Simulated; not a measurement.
Single-point calculation, with input and output: GdO

- system: GdO (2 atoms in the cell)
- method: DFT PBEsol, scalar-relativistic, plane waves, PAW, no spin polarisation

It belongs to a series of runs on one base structure; here: constrained RPA, f and p model.

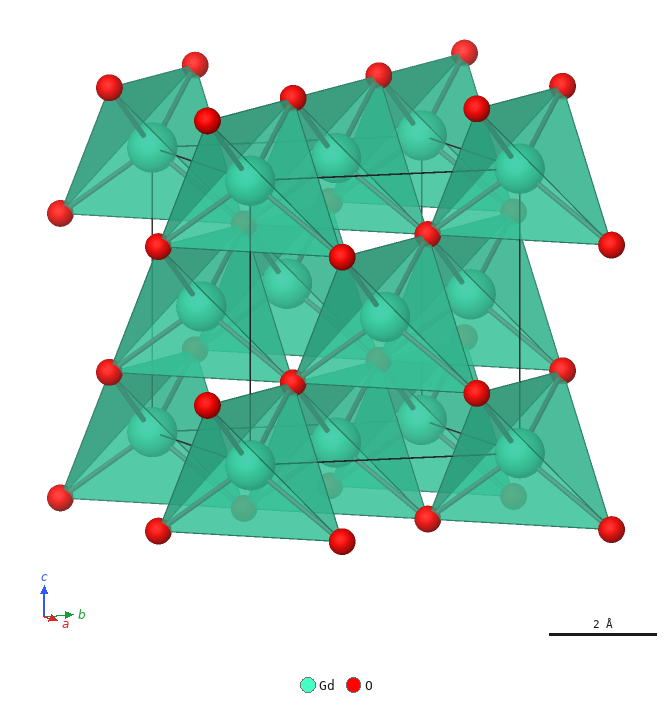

Fig. 1: The structure (polyhedral view of the cell 4 times as large as that of the calculation, set on its symmetry axes, seen slightly off an axis; polyhedra are completed across the faces of the cell).

### Results in brief

- outcome: converged
- space group (tolerance 0.01 Å): F-43m (216)
- electrons treated: 24
- free energy: −9784.6205 eV
- Fermi energy: 11.538 eV
- gap on the k-point mesh: none (metallic)
- hardware: 4 threads of Arm Neoverse V2, 24 GiB of memory available, shared host
- wall time: 10 s (CPU time 37 s)
- peak memory: 0.65 GiB

### Notes

The f shell of Gd is treated without spin polarisation, U or a localised state, so a metallic result may be an artefact of the set-up. The k-point mesh is coarse for a cell of this size, so the results may not be converged.

### The input
```yaml
crystal:
  lattice:
    - [0.0, 2.7, 2.7]
    - [2.7, 0.0, 2.7]
    - [2.7, 2.7, 0.0]
  atoms:
    - { symbol: Gd, position: [0.0, 0.0, 0.0] }
    - { symbol: O, position: [0.25, 0.25, 0.25] }
basis:
  ecutwfc: 420
  ecutrho_ratio: 4
kpoints:
  mp_grid: { grid: [4, 4, 4] }
hamiltonian:
  xc: pbesol
scf:
  occupations: { method: gaussian, width: 0.05 }
  n_extra_bands: 19
output:
  eigenvalues: true
  crpa:
    accuracy: sum_over_states
    n_empty_bands: 131
    ecut_chi: 150.0
    kmesh: [4, 4, 4]
    target_bands: [v7, c3]
    projections: [{ species: Gd, l: f }, { species: O, l: p }]
```

Launched with:
```bash
dft run input.yaml --threads 4 --pin off --max-ram 6144MiB --backend cpu --events-out ev --progress --plain --runs-dir out
```

### Log
```
Gd: projections on atomic orbitals take those of the free atom [Kr 4d10] 4f7 5s2 5p6 5d1 6s2, of charge +0.00 (hamiltonian.pseudopotentials.projection_atoms); the dataset's partial waves leave at most 2.5e-4 of an orbital's norm unspanned inside its sphere
scf.n_extra_bands = 19 over 12 filled bands (N_el = 24.0): the run solves 31 bands
Engine: dft, aarch64-unknown-linux-gnu
Pseudopotentials: kind: paw
Pseudopotential: Gd, paw, valence charge 18, recommended cutoff 420 eV (normal), Gd.paw
Pseudopotential: O, paw, valence charge 6, recommended cutoff 420 eV (normal), O.paw
Functional definition: PBEsol
  exchange = pbesol_x
  correlation = pbesol_c
Crystal: 2 atoms, lattice volume = 39.366 Å³
Basis set: ecut = 420 eV, 749 PW (Γ)
Bands: 31, of which v1, the nominal top of the filled ones, is band 12 counted from 1 (11 counted from 0)
Symmetry: 24 space group operations
Space group: F-43m (ITA 216), of the structure as read, at distance tolerance 3.4e-5 Å
k-points: 8 of 64 (time reversal used)
Non-local potential: Gd, projectors of the file, l = 0: 3, l = 1: 2, l = 2: 2, l = 3: 3
Non-local potential: O, projectors of the file, l = 0: 2, l = 1: 2, l = 2: 1
PAW form: soft (Blöchl's): semilocal exchange-correlation on the pseudo side does not see the compensation charge
PAW frozen core: Gd, regenerated for the run's functional, and the local potential with it (the file was generated under x = pbe(κ = 0.804, μ = 0.2195149727645171), c = pbe(β = 0.06672455060314922))
PAW frozen core: O, regenerated for the run's functional, and the local potential with it (the file was generated under x = pbe(κ = 0.804, μ = 0.2195149727645171), c = pbe(β = 0.06672455060314922))
PAW one-centre angular grid: Gd, 590 points (default); XC on 64 Gauss nodes
PAW one-centre angular grid: O, 110 points (default); XC on 64 Gauss nodes
Initial density: superposition of atomic densities (neutral atoms: chi_scale 0, normalization atom), corrected by the library's trained network
Initial wavefunctions: pseudopotential atomic-orbital guess
Functional: x = pbesol(κ = 0.804, μ = 0.12345679012345678), c = pbesol(β = 0.046)
SCF iter   1: F=—  HF=-9784.648011 eV  |F-HF|=—  |Δ(HF+E_count)|=         —  Δρ=2.11e-2  dr2=1.24e-1  ethr=1.77e-3  ⟨swp⟩=5.6  Hψ=1198  notcnv=0  defer=26
preconditioner: auto → LDOS  [metal: Δε(μ)=0.022 eV  Ē_g=19.053 eV  σ=0.050 eV  W_gap=0.25  n_scr=14 (ndim 8)  ℏωp=27.8 eV  f_vac=0.021  D(μ)=44.60/eV (n_scr^D=1916)  β→1.0]
SCF iter   2: F=—  HF=-9784.742124 eV  |F-HF|=—  |Δ(HF+E_count)|=   9.41e-2  Δρ=4.83e-2  dr2=3.88e-1  ethr=5.16e-4  ⟨swp⟩=2.4  Hψ=458  notcnv=0  defer=75  recentre
SCF iter   3: F=—  HF=-9784.635118 eV  |F-HF|=—  |Δ(HF+E_count)|=   1.07e-1  Δρ=1.40e-2  dr2=3.67e-2  ethr=5.16e-4  ⟨swp⟩=2.6  Hψ=327  notcnv=0  defer=75
SCF iter   4: F=—  HF=-9784.621427 eV  |F-HF|=—  |Δ(HF+E_count)|=   1.37e-2  Δρ=5.06e-3  dr2=7.43e-3  ethr=1.53e-4  ⟨swp⟩=1.5  Hψ=303  notcnv=0  defer=71
SCF iter   5: F=—  HF=-9784.620807 eV  |F-HF|=—  |Δ(HF+E_count)|=   6.20e-4  Δρ=2.17e-3  dr2=9.55e-4  ethr=3.09e-5  ⟨swp⟩=1.4  Hψ=178  notcnv=0  defer=71
SCF iter   6: F=—  HF=-9784.620576 eV  |F-HF|=—  |Δ(HF+E_count)|=   2.31e-4  Δρ=9.26e-4  dr2=3.09e-4  ethr=3.98e-6  ⟨swp⟩=1.9  Hψ=233  notcnv=0  defer=71
SCF iter   7: F=—  HF=-9784.620570 eV  |F-HF|=—  |Δ(HF+E_count)|=   6.10e-6  Δρ=7.10e-4  dr2=1.16e-4  ethr=1.29e-6  ⟨swp⟩=1.0  Hψ=175  notcnv=0  defer=71
SCF iter   8: F=—  HF=-9784.620544 eV  |F-HF|=—  |Δ(HF+E_count)|=   2.57e-5  Δρ=1.57e-4  dr2=2.65e-6  ethr=4.83e-7  ⟨swp⟩=1.0  Hψ=175  notcnv=0  defer=71
SCF iter   9: F=—  HF=-9784.620543 eV  |F-HF|=—  |Δ(HF+E_count)|=   1.03e-6  Δρ=5.24e-5  dr2=8.77e-7  ethr=1.10e-8  ⟨swp⟩=1.1  Hψ=179  notcnv=0  defer=71
SCF iter  10: F=—  HF=-9784.620543 eV  |F-HF|=—  |Δ(HF+E_count)|=   1.63e-7  Δρ=3.92e-5  dr2=5.51e-7  ethr=3.65e-9  ⟨swp⟩=2.1  Hψ=216  notcnv=0  defer=71
SCF iter  11: F=-9784.620543 eV  HF=-9784.620543 eV  |F-HF|=1.19e-7  |Δ(HF+E_count)|=   4.24e-8  Δρ=1.61e-5  dr2=9.49e-8  ethr=4.17e-10  ⟨swp⟩=6.8  Hψ=1088  notcnv=0
SCF 1 converged in 11 iterations: F = -9784.620543 eV  dr2 = 9.49e-8
  greatest PAW one-centre occupation: 0.992 electrons in one spin orbital (limit 2), on the Gd atom at site 0 (counted from 0), in its partial waves of l = 0
```

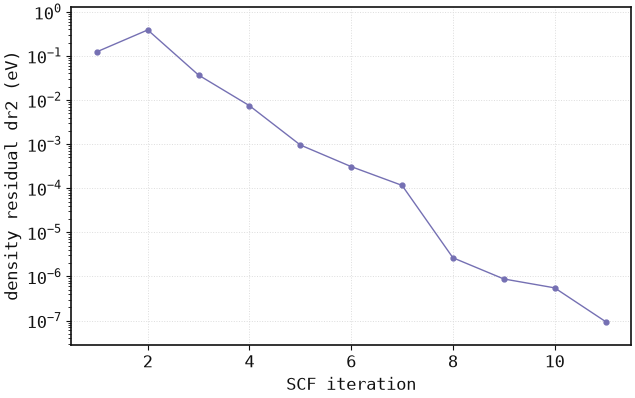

Fig. 2: Convergence of the self-consistent field: density residual dr2 against the SCF iteration. The residual comes down, with one marked jump up, by a factor of about 3, at step 2.

```
NSCF: frozen V_eff on 8 k-points
NSCF: frozen V_eff on 64 k-points
cRPA screening: q 1/64
cRPA screening: q 2/64
cRPA screening: q 8/64 (q-point 3)
cRPA screening: q 11/64 (q-point 6)
cRPA screening: q 17/64 (q-point 7)
cRPA screening: q 29/64 (q-point 8)
cRPA screening: q 35/64 (q-point 11)
cRPA screening: q 38/64 (q-point 22)
cRPA screening: q 40/64 (q-point 23)
cRPA screening: q 46/64 (q-point 24)
cRPA screening: q 52/64 (q-point 27)
cRPA screening: q 58/64 (q-point 28)
cRPA screening: q 64/64 (q-point 43)
SCF converged after 11 iterations
Free energy (F): -9784.620543 eV
Harris-Foulkes:  -9784.620543 eV  (|F-HF|=1.19e-7)
Internal energy: -9784.556774 eV  (E = F + TS)
E sigma→0 (E₀):  -9784.588658 eV
Entropy (-TS):   -0.063769 eV (-31.885 meV/atom)
Fermi energy:    11.538247 eV
--- Per-component energies (eV) ---
  E_band       = 6.264682
  E_kinetic    = 571.831977
  E_local      = -2527.118458  (includes V_loc(G=0)·N_el)
  E_nonlocal   = 362.200952
  E_hartree    = 1045.512056
  E_xc         = -300.404602
  E_vxc        = -340.729767  (∫ρ·V_xc dr)
  E_paw        = -6505.646073  (= ΣΔE_a)
  E_vpaw       = -150.929207  (= ΣTr[D̂ρ^β])
  E_aug_tail   = 0.002403  (compensation charges beyond the density's cutoff)
  E_ewald      = -2431.631488
  E_core_change = 0.696459  (= ΣΔE_core)
  E_smearing   = -0.063769  (= −TS)
  E_closure    = -0.000000  (closes the sum)
  Σ components = -9784.620543   (vs F -9784.620543, Δ=0.00e0)
--- Band table (eV; the first three rows and the last of 8) ---
  k-point 0: bands = ["-30.5855", "-8.4288", "-8.4288", "-8.4288", "-7.1719", "6.5613", "6.5613", "6.5613", "10.0182", "11.5105", "11.5105", "11.5105", "11.6185", "11.6185", "11.6185", "12.0728", "15.7718", "15.7718", "17.6448", "17.6448", "17.6448", "23.8586", "24.2408", "24.2408", "24.2408", "31.7609", "31.7609", "31.7609", "33.1714", "35.2191", "35.2191"]
  k-point 1: bands = ["-30.5608", "-9.3410", "-8.4788", "-8.4788", "-6.3619", "6.4903", "6.7719", "6.7719", "11.0029", "11.4627", "11.5069", "11.5069", "11.6212", "11.6213", "11.6213", "12.8015", "15.2387", "15.2387", "16.6098", "18.3162", "18.3162", "20.8747", "25.5248", "25.5248", "26.5893", "29.7505", "29.7505", "30.8968", "34.3634", "34.3634", "35.1813"]
  k-point 2: bands = ["-30.5358", "-9.8886", "-8.5279", "-8.5279", "-5.9467", "6.9115", "6.9576", "6.9576", "11.2795", "11.4501", "11.5061", "11.5061", "11.5858", "11.5858", "11.6240", "13.4566", "15.5214", "15.5214", "15.7144", "17.9740", "17.9740", "20.8616", "24.3606", "26.3722", "26.3722", "30.7502", "30.7502", "32.4431", "32.4431", "35.0161", "36.4557"]
  k-point 7: bands = ["-30.5194", "-9.9523", "-8.8321", "-8.6925", "-5.5268", "6.7654", "6.9086", "7.6379", "11.4454", "11.4557", "11.4633", "11.5057", "11.5711", "11.6433", "11.8156", "12.3716", "13.5593", "16.4891", "17.6872", "19.0539", "20.8762", "20.9409", "22.7669", "23.1139", "27.9552", "29.1146", "29.6716", "30.4044", "30.9545", "34.8207", "34.8219"]
--- cRPA (band scheme, projected local orbitals): target bands 6..15 (1-based), 10 Wannier function(s), 4×4×4 mesh, 143 bands' worth read of 148 solved, ecut_chi 150.0 eV, v(q+G=0) probe_charge, pair densities all_electron ---
  bands read: the sum over 143 bands ends inside a degenerate multiplet in 12 slots, whose members it reads at an even weight; the widest, k=1: bands 143 to 144 (counted from 1) at 1/2 each
  χ-basis size per q: N_G = 156..174
  window electrons = 14.0000, filled by tetrahedron_uncorrected; constrained ε̄⁻¹(q = 0, 0) head = 0.150646; min gauge Gram eig = 0.2235
  U and J over all bands: no bound (output.crpa.accuracy: sum_over_states); those below are of the sums over the bands read on the sphere of ecut_chi, with what the atoms add
  Kanamori averages over each shell's own Wannier functions (sites counted from 0, functions from 1):
  Each shell's averages of U are screened by what lies outside the whole window alone: parameters of one model of all the shells.
    Site 0, 4F, 7 of 7 f orbitals (Wannier functions 1, 2, 3, 4, 5, 6, 7; wannier90's mr 1, 2, 3, 4, 5, 6, 7):
      screened: U = 3.9939 eV, U' = 2.6492 eV, J = 0.6099 eV
      bare: V = 28.1641 eV, V' = 26.4298 eV, J = 0.7426 eV
    Site 1, 2P, 3 of 3 p orbitals (Wannier functions 8, 9, 10; wannier90's mr 1, 2, 3):
      screened: U = 4.1347 eV, U' = 2.9448 eV, J = 0.5846 eV
      bare: V = 16.4047 eV, V' = 14.8982 eV, J = 0.7474 eV
  Hermiticity witness max|P − P†| over intra, direct and exchange elements: 2.49e-14 eV (screened), 7.11e-15 eV (bare)
  Reality witness max|Im| over intra, direct and exchange elements: 4.04e-11 eV (screened), 3.41e-11 eV (bare)
```

### File populations.tsv
```
format = "dft-crpa/5"
scheme = "band"
gauge = "projected_orbitals"
pair_densities = "all_electron"
projection_atoms = { Gd = "[Kr 4d10] 4f7 5s2 5p6 5d1 6s2" }
channels = "unpolarised"
target_bands = [6, 15] # 1-based inclusive; [v7, c3]
n_wann = 10
kmesh = [4, 4, 4]
coulomb_singularity = "probe_charge" # how the value at q + G = 0 is made
n_bands = 143 # of the sum over states
n_bands_solved = 148 # n_bands and the guard bands above it
multiplets_cut = [{ ik = 1, bands_in_whole_multiplets = 142, multiplet_ends_at = 144 }, { ik = 2, bands_in_whole_multiplets = 142, multiplet_ends_at = 144 }, { ik = 3, bands_in_whole_multiplets = 142, multiplet_ends_at = 144 }, { ik = 4, bands_in_whole_multiplets = 142, multiplet_ends_at = 144 }, { ik = 8, bands_in_whole_multiplets = 142, multiplet_ends_at = 144 }, { ik = 12, bands_in_whole_multiplets = 142, multiplet_ends_at = 144 }, { ik = 16, bands_in_whole_multiplets = 142, multiplet_ends_at = 144 }, { ik = 21, bands_in_whole_multiplets = 142, multiplet_ends_at = 144 }, { ik = 32, bands_in_whole_multiplets = 142, multiplet_ends_at = 144 }, { ik = 42, bands_in_whole_multiplets = 142, multiplet_ends_at = 144 }, { ik = 48, bands_in_whole_multiplets = 142, multiplet_ends_at = 144 }, { ik = 63, bands_in_whole_multiplets = 142, multiplet_ends_at = 144 }] # where n_bands ends inside a multiplet, whose members the sum reads at an even weight
ecut_chi_ev = 150.0 # of the sum over states
n_g_chi_min = 156 # of the sum over states
n_g_chi_max = 174 # of the sum over states
occupation_method = "tetrahedron_uncorrected" # the fill of the pass's bands
window_electrons = 14.000000000000018
eps_inv_head = 0.1506459768799904 # over all bands where the run has bounds, under no bound itself
head_ev = 0.4604493476743342 # what the value at q + G = 0 adds to the screened u_ev, u_prime_ev and u_bar_ev
gauge_min_gram_eig = 0.22352224014048652
accuracy = "sum_over_states" # no bound

[[shells]]
site = 0 # counted from 0, as a deck's `site` is
l = "f"
label = "4F" # of the pseudo-atomic shell
wannier_functions = [1, 2, 3, 4, 5, 6, 7] # counted from 1, as the tensor files' indices are
mr = [1, 2, 3, 4, 5, 6, 7] # each function's real harmonic by wannier90's number, 1 to 2l+1, in the order of wannier_functions

[shells.screened]
u_ev = 3.9939359609598495
u_prime_ev = 2.649180299435965
j_ev = 0.6098735903977385

[shells.bare]
v_ev = 28.164096361459052
v_prime_ev = 26.429790978100836
j_ev = 0.7425715317186894

[[shells]]
site = 1 # counted from 0, as a deck's `site` is
l = "p"
label = "2P" # of the pseudo-atomic shell
wannier_functions = [8, 9, 10] # counted from 1, as the tensor files' indices are
mr = [1, 2, 3] # each function's real harmonic by wannier90's number, 1 to 2l+1, in the order of wannier_functions

[shells.screened]
u_ev = 4.134739532183841
u_prime_ev = 2.944774027910404
j_ev = 0.5846250347024324

[shells.bare]
v_ev = 16.40473450720457
v_prime_ev = 14.898247348145267
j_ev = 0.7474394264611717
```

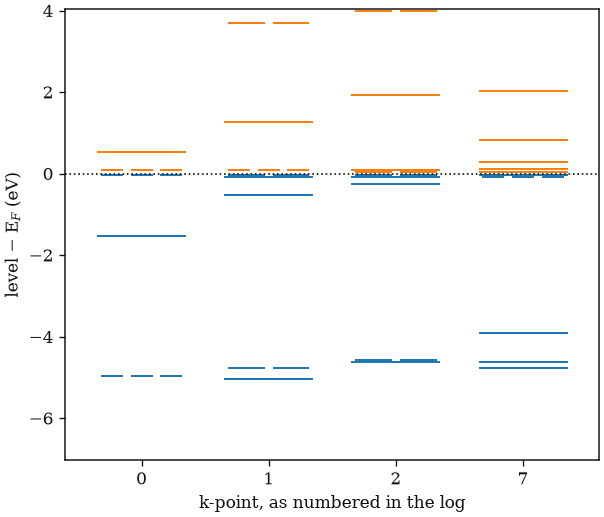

Fig. 3: Kohn–Sham levels near the Fermi level (dotted) at the few k-points that the log prints; levels within 0.02 eV of each other stand side by side. The system is metallic on the full mesh.
